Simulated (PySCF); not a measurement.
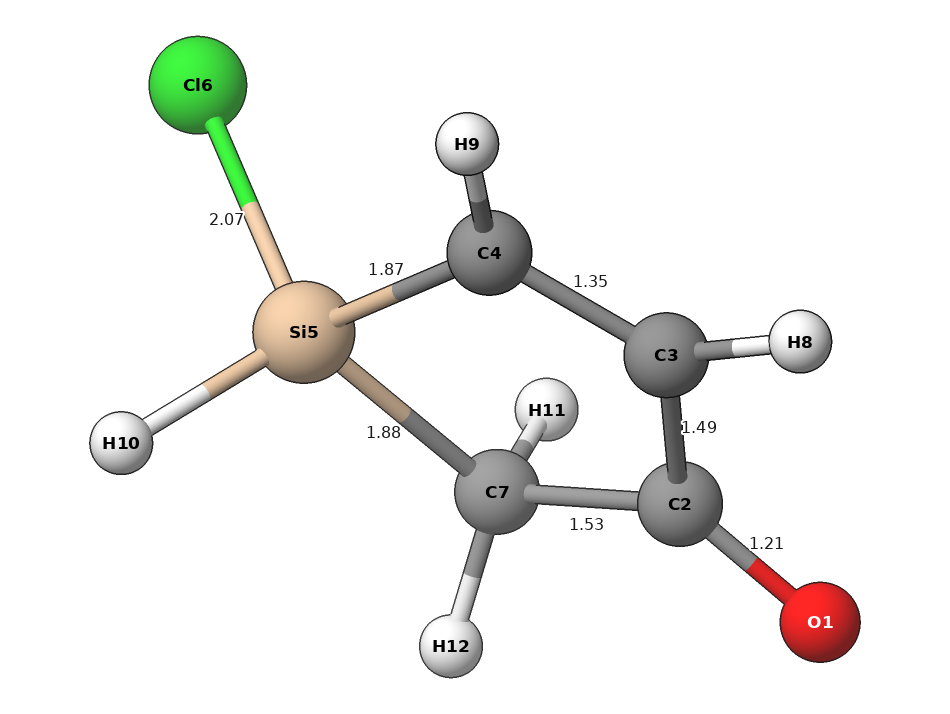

Bond lengths are marked in Å; every bond is drawn as one stick. Computed geometry: PBE0-D3(BJ)/def2-SVP optimisation. No frequency run is at hand to confirm it as a minimum.

**Which of the marked bonds are single, double, triple or aromatic?**

O1–C2 double; C2–C3 single; C2–C7 single; C3–C4 double; C4–Si5 single; Si5–Cl6 single; Si5–C7 single.

**Write the SMILES.**

O=C1C=C[Si@@H](Cl)C1

Timing: the PBE0-D3(BJ)/def2-SVP geometry optimisation behind this (12 atoms in its input) needed 65 s of wall time on one thread of Arm Neoverse V1, with a peak memory of 0.52 GiB. The host was shared with other jobs.
